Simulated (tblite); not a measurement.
# Geometry relaxation, with input and output: C$_{6}$H$_{8}$OSSi (part 4 of 4)

C$_{6}$H$_{8}$OSSi; GFN2-xTB geometry optimisation, gas phase (tblite 0.8.0). It belongs to a series of runs on one base structure; here: H on C replaced by ethynyl.

Geometry of the input (Å):
```
C  2.8193  -0.6847  -0.9712
C  1.8630  -0.3391  -0.3075
C  0.7554  0.0757  0.5192
C  0.6007  -0.6660  1.7899
S  -0.7713  0.1856  2.6485
Si -1.8183  0.7141  0.8000
O  -1.7494  2.3941  0.4910
C  -0.5150  -0.0909  -0.2604
C  -0.6886  -0.6921  -1.4428
H  3.6411  -0.9670  -1.5547
H  0.7766  1.1781  0.7505
H  0.3280  -1.7309  1.6172
H  1.4927  -0.5815  2.4584
H  -3.1124  0.1086  0.6979
H  -2.0638  2.9574  1.2360
H  -1.7057  -0.7154  -1.8431
H  0.1405  -1.1340  -1.9894
```

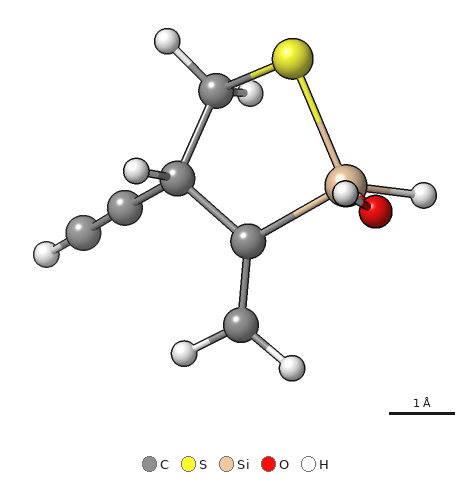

**Figure 1.** The geometry at step 108 of the log (ball-and-stick view, seen at a tilt).

### Trajectory as extended XYZ, continued
```
17
Properties=species:S:1:pos:R:3:forces:R:3 step=97 energy=-705.79970
C     2.6342   -1.4271   -0.8419   -0.0020   0.0080  -0.0060
C     1.8689   -0.6989   -0.2793   -0.0030  -0.0010   0.0110
C     0.9074    0.1469    0.4011    0.0020  -0.0020  -0.0020
C     0.7381   -0.3274    1.8484    0.0090  -0.0030  -0.0050
S    -0.6067    0.5965    2.6649   -0.0130  -0.0090   0.0000
Si   -1.8606    0.4412    0.9260    0.0030   0.0050  -0.0030
O    -2.7841    1.7548    0.7159    0.0050   0.0210   0.0140
C    -0.4416    0.1639   -0.2904    0.0060   0.0000  -0.0030
C    -0.5781   -0.0118   -1.5959   -0.0080  -0.0140  -0.0130
H     3.3150   -2.0504   -1.3406    0.0020   0.0040   0.0130
H     1.2916    1.1770    0.4194    0.0060  -0.0100   0.0040
H     0.4842   -1.3878    1.8749    0.0020   0.0020   0.0100
H     1.6410   -0.1632    2.4338    0.0080   0.0030  -0.0070
H    -2.8164   -0.6483    1.0005   -0.0080  -0.0040   0.0060
H    -2.5177    2.6240    1.0098    0.0020  -0.0230  -0.0180
H    -1.5486    0.0071   -2.0613   -0.0110   0.0140  -0.0020
H     0.2666   -0.1844   -2.2457   -0.0020   0.0060   0.0020
17
Properties=species:S:1:pos:R:3:forces:R:3 step=100 energy=-705.79993
C     2.6364   -1.4190   -0.8457   -0.0050   0.0050  -0.0060
C     1.8699   -0.6962   -0.2777    0.0070  -0.0010  -0.0030
C     0.9075    0.1470    0.4038   -0.0110  -0.0050   0.0040
C     0.7370   -0.3323    1.8490   -0.0040   0.0030   0.0150
S    -0.6096    0.5879    2.6700    0.0110  -0.0080  -0.0140
Si   -1.8604    0.4430    0.9284   -0.0130  -0.0080  -0.0170
O    -2.7837    1.7567    0.7168    0.0080  -0.0020   0.0090
C    -0.4410    0.1639   -0.2887   -0.0160  -0.0010  -0.0040
C    -0.5787   -0.0163   -1.5937   -0.0040   0.0050   0.0130
H     3.3165   -2.0399   -1.3483    0.0050   0.0030   0.0150
H     1.2912    1.1770    0.4268    0.0040  -0.0050  -0.0020
H     0.4827   -1.3925    1.8729    0.0060   0.0000   0.0050
H     1.6401   -0.1695    2.4343    0.0070   0.0020   0.0020
H    -2.8224   -0.6420    1.0035    0.0060   0.0070   0.0000
H    -2.5096    2.6298    0.9895    0.0090  -0.0040  -0.0090
H    -1.5495    0.0030   -2.0585   -0.0050   0.0100  -0.0020
H     0.2665   -0.1885   -2.2428   -0.0040   0.0000  -0.0050
17
Properties=species:S:1:pos:R:3:forces:R:3 step=103 energy=-705.80019
C     2.6342   -1.4188   -0.8475   -0.0110   0.0020   0.0030
C     1.8690   -0.6988   -0.2745   -0.0020  -0.0060  -0.0210
C     0.9065    0.1452    0.4057    0.0060  -0.0020   0.0010
C     0.7376   -0.3322    1.8519    0.0000  -0.0030  -0.0060
S    -0.6091    0.5869    2.6712   -0.0040   0.0070  -0.0050
Si   -1.8609    0.4392    0.9294   -0.0060   0.0000   0.0110
O    -2.7887    1.7500    0.7202    0.0050  -0.0040   0.0020
C    -0.4416    0.1658   -0.2878    0.0010  -0.0190  -0.0080
C    -0.5788   -0.0100   -1.5936    0.0000   0.0180   0.0150
H     3.3123   -2.0417   -1.3498    0.0140   0.0020   0.0100
H     1.2934    1.1739    0.4276   -0.0020   0.0060   0.0010
H     0.4833   -1.3923    1.8770    0.0110  -0.0070   0.0060
H     1.6426   -0.1687    2.4347   -0.0070   0.0030   0.0040
H    -2.8185   -0.6490    1.0090   -0.0020   0.0090  -0.0050
H    -2.5055    2.6279    0.9671    0.0060  -0.0070  -0.0050
H    -1.5498    0.0150   -2.0583    0.0070   0.0020  -0.0020
H     0.2672   -0.1802   -2.2428   -0.0170   0.0000   0.0000
17
Properties=species:S:1:pos:R:3:forces:R:3 step=105 energy=-705.80035
C     2.6320   -1.4213   -0.8482    0.0010  -0.0080   0.0000
C     1.8675   -0.7012   -0.2743   -0.0090   0.0000  -0.0140
C     0.9059    0.1436    0.4065    0.0120  -0.0020  -0.0040
C     0.7388   -0.3320    1.8536    0.0040  -0.0040  -0.0150
S    -0.6081    0.5879    2.6708   -0.0070   0.0090   0.0100
Si   -1.8621    0.4363    0.9313    0.0120   0.0040   0.0100
O    -2.7920    1.7453    0.7217    0.0020   0.0000   0.0000
C    -0.4428    0.1652   -0.2862    0.0120  -0.0110   0.0060
C    -0.5790   -0.0035   -1.5927   -0.0020   0.0100  -0.0070
H     3.3111   -2.0446   -1.3491    0.0070   0.0060   0.0100
H     1.2932    1.1724    0.4254   -0.0030   0.0000   0.0070
H     0.4864   -1.3924    1.8802    0.0040  -0.0070   0.0060
H     1.6438   -0.1675    2.4362   -0.0080   0.0090  -0.0020
H    -2.8153   -0.6548    1.0121   -0.0140   0.0060  -0.0040
H    -2.5041    2.6260    0.9535    0.0030  -0.0130  -0.0040
H    -1.5490    0.0256   -2.0590   -0.0030  -0.0010   0.0000
H     0.2667   -0.1731   -2.2423   -0.0090   0.0040   0.0000
17
Properties=species:S:1:pos:R:3:forces:R:3 step=108 energy=-705.80059
C     2.6331   -1.4188   -0.8496    0.0060  -0.0120   0.0040
C     1.8662   -0.7008   -0.2763    0.0070   0.0010  -0.0020
C     0.9062    0.1428    0.4076   -0.0080  -0.0070  -0.0060
C     0.7398   -0.3348    1.8539   -0.0010   0.0000   0.0020
S    -0.6097    0.5821    2.6733    0.0130  -0.0020   0.0080
Si   -1.8630    0.4350    0.9338    0.0100  -0.0060  -0.0040
O    -2.7923    1.7441    0.7225    0.0030  -0.0100  -0.0020
C    -0.4430    0.1637   -0.2836   -0.0060   0.0130   0.0040
C    -0.5813   -0.0001   -1.5905   -0.0040  -0.0060  -0.0100
H     3.3152   -2.0414   -1.3473    0.0020   0.0070   0.0030
H     1.2930    1.1720    0.4283   -0.0060  -0.0070   0.0020
H     0.4914   -1.3964    1.8808   -0.0040   0.0010   0.0010
H     1.6436   -0.1678    2.4372   -0.0020   0.0100   0.0000
H    -2.8201   -0.6528    1.0127   -0.0100   0.0070  -0.0040
H    -2.4965    2.6266    0.9355    0.0040   0.0010   0.0010
H    -1.5514    0.0297   -2.0562   -0.0140   0.0000   0.0060
H     0.2617   -0.1710   -2.2425    0.0100   0.0100  -0.0030
17
Properties=species:S:1:pos:R:3:forces:R:3 step=110 energy=-705.80072
C     2.6362   -1.4167   -0.8488   -0.0020  -0.0070   0.0100
C     1.8667   -0.6998   -0.2777    0.0130  -0.0050   0.0000
C     0.9060    0.1422    0.4071   -0.0100  -0.0060   0.0000
C     0.7402   -0.3366    1.8534   -0.0030   0.0010   0.0050
S    -0.6109    0.5767    2.6749    0.0130  -0.0030  -0.0040
Si   -1.8627    0.4344    0.9338   -0.0100  -0.0020   0.0030
O    -2.7904    1.7450    0.7230    0.0020  -0.0240  -0.0040
C    -0.4432    0.1638   -0.2836   -0.0120   0.0040  -0.0140
C    -0.5839   -0.0005   -1.5905   -0.0030  -0.0060   0.0040
H     3.3197   -2.0392   -1.3445    0.0040   0.0050  -0.0020
H     1.2928    1.1711    0.4310   -0.0060   0.0010  -0.0070
H     0.4945   -1.3988    1.8810   -0.0010   0.0030  -0.0020
H     1.6434   -0.1659    2.4365    0.0030   0.0020   0.0020
H    -2.8261   -0.6485    1.0113    0.0010   0.0080  -0.0050
H    -2.4916    2.6274    0.9308    0.0080   0.0160   0.0040
H    -1.5554    0.0288   -2.0537   -0.0060   0.0020   0.0080
H     0.2575   -0.1715   -2.2447    0.0090   0.0100   0.0010
17
Properties=species:S:1:pos:R:3:forces:R:3 step=113 energy=-705.80086
C     2.6370   -1.4220   -0.8456    0.0000   0.0000   0.0080
C     1.8663   -0.7029   -0.2787   -0.0010  -0.0040   0.0070
C     0.9046    0.1395    0.4052    0.0040   0.0000   0.0010
C     0.7419   -0.3356    1.8535    0.0020   0.0000  -0.0030
S    -0.6094    0.5767    2.6741   -0.0060   0.0000   0.0000
Si   -1.8634    0.4312    0.9347   -0.0020   0.0040   0.0010
O    -2.7900    1.7421    0.7232   -0.0050  -0.0020  -0.0010
C    -0.4452    0.1634   -0.2845    0.0030  -0.0140   0.0010
C    -0.5863    0.0039   -1.5919    0.0000   0.0010   0.0030
H     3.3239   -2.0426   -1.3392   -0.0020   0.0050   0.0000
H     1.2913    1.1686    0.4266   -0.0010   0.0010  -0.0050
H     0.4997   -1.3984    1.8851   -0.0020   0.0010  -0.0030
H     1.6444   -0.1597    2.4363    0.0070  -0.0030  -0.0100
H    -2.8279   -0.6502    1.0112    0.0000   0.0020  -0.0020
H    -2.4910    2.6250    0.9296    0.0040   0.0030   0.0020
H    -1.5584    0.0374   -2.0536    0.0000  -0.0040   0.0000
H     0.2555   -0.1643   -2.2466   -0.0010   0.0090   0.0010
17
Properties=species:S:1:pos:R:3:forces:R:3 step=115 energy=-705.80091
C     2.6369   -1.4247   -0.8435    0.0050   0.0010   0.0020
C     1.8659   -0.7046   -0.2783   -0.0010   0.0000   0.0050
C     0.9046    0.1391    0.4044   -0.0010  -0.0010   0.0000
C     0.7424   -0.3344    1.8530    0.0010   0.0010   0.0000
S    -0.6089    0.5782    2.6732   -0.0040   0.0000   0.0040
Si   -1.8638    0.4308    0.9348    0.0080  -0.0010  -0.0070
O    -2.7903    1.7415    0.7226   -0.0020   0.0130   0.0030
C    -0.4456    0.1622   -0.2849    0.0010  -0.0070   0.0120
C    -0.5866    0.0048   -1.5923    0.0010   0.0020   0.0010
H     3.3245   -2.0441   -1.3375   -0.0040   0.0030   0.0030
H     1.2909    1.1684    0.4235    0.0010  -0.0020  -0.0030
H     0.5004   -1.3972    1.8855   -0.0030   0.0010  -0.0020
H     1.6453   -0.1581    2.4353    0.0050  -0.0010  -0.0090
H    -2.8277   -0.6511    1.0105   -0.0020  -0.0020   0.0010
H    -2.4921    2.6238    0.9337    0.0000  -0.0070  -0.0020
H    -1.5588    0.0388   -2.0538    0.0000  -0.0050  -0.0030
H     0.2558   -0.1614   -2.2467   -0.0030   0.0060  -0.0040
17
Properties=species:S:1:pos:R:3:forces:R:3 step=118 energy=-705.80097
C     2.6392   -1.4247   -0.8400    0.0030   0.0010  -0.0030
C     1.8664   -0.7045   -0.2777   -0.0020   0.0020   0.0010
C     0.9043    0.1390    0.4038   -0.0030   0.0000   0.0000
C     0.7434   -0.3347    1.8523   -0.0020   0.0000   0.0020
S    -0.6099    0.5745    2.6738    0.0020   0.0000   0.0010
Si   -1.8643    0.4303    0.9346    0.0000  -0.0030   0.0010
O    -2.7894    1.7424    0.7237    0.0030   0.0030   0.0010
C    -0.4460    0.1603   -0.2845   -0.0040   0.0030   0.0020
C    -0.5887    0.0049   -1.5920    0.0000   0.0000  -0.0020
H     3.3274   -2.0435   -1.3337    0.0010  -0.0020   0.0020
H     1.2899    1.1685    0.4223    0.0000   0.0000  -0.0020
H     0.5028   -1.3979    1.8840    0.0000   0.0000   0.0010
H     1.6472   -0.1570    2.4325   -0.0010  -0.0030   0.0010
H    -2.8312   -0.6490    1.0081    0.0000  -0.0020   0.0020
H    -2.4886    2.6243    0.9322    0.0010   0.0010  -0.0010
H    -1.5619    0.0379   -2.0516    0.0020  -0.0040  -0.0030
H     0.2524   -0.1588   -2.2484    0.0000   0.0030  -0.0020
```

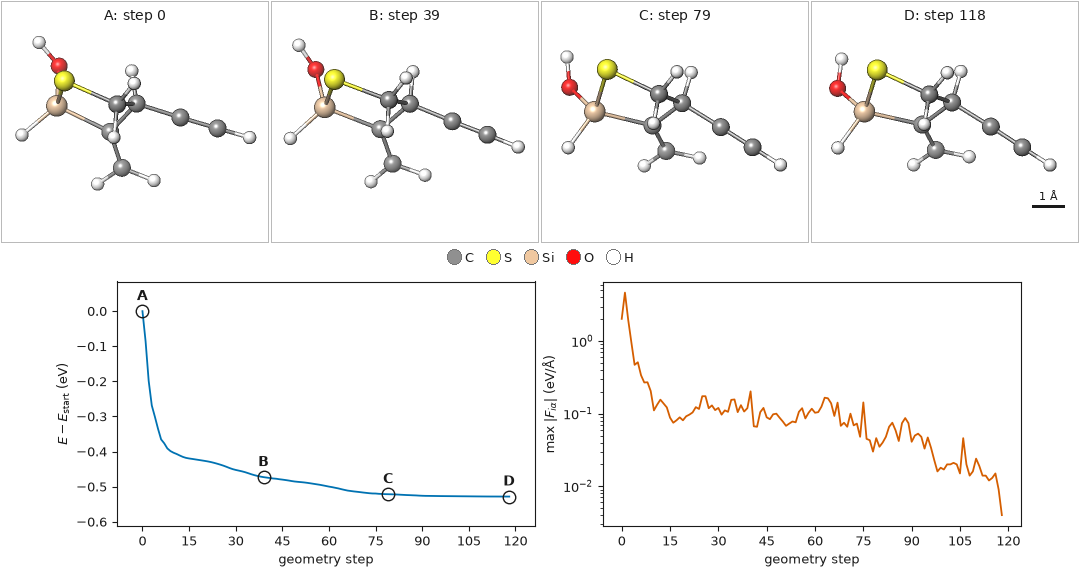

**Figure 2.** Frames of the relaxation (ball-and-stick view, seen at a tilt) above the curves, on which the letters mark them (steps are counted from 0).

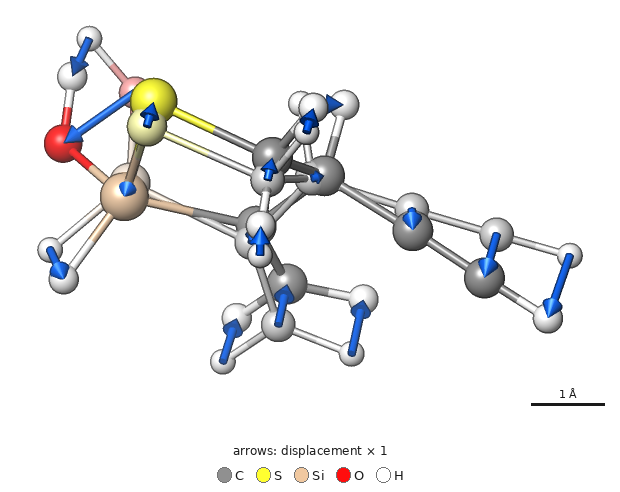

**Figure 3.** Start (faint) and end (solid) with the displacements as blue arrows, at true length (ball-and-stick view, seen at a tilt). The two geometries are laid on each other by the best rigid fit. The largest move after the best rigid fit is that of O7, 1.23 Å. Largest moves by element: O 1.23 Å, H 1.14 Å, C 0.78 Å, S 0.38 Å, Si 0.31 Å. Distances before and after: Si6–O7 1.710 → 1.619 Å, C3–C4 1.479 → 1.532 Å, S5–Si6 2.189 → 2.149 Å, O7–H15 0.985 → 0.955 Å. Among the angles that change: O7–Si6–H14 116.0° → 103.2°, O7–Si6–C8 107.1° → 117.4°, Si6–O7–H15 114.3° → 122.7°. Over 118 geometry steps the energy falls by 0.528 eV. Largest force component: 2 eV/Å at the start, 0.004 eV/Å at the end. (Atoms are counted from 1 in the order of the input.)

### Key numbers

| quantity | value |
| --- | --- |
| outcome | converged |
| total energy | −705.8010 eV |
| hardware | 1 CPU thread, shared host |
| wall time | 1.9 s |
| peak memory | 0.18 GiB |

Hardware used: one thread of Arm Neoverse N1. The machine was shared with other jobs.
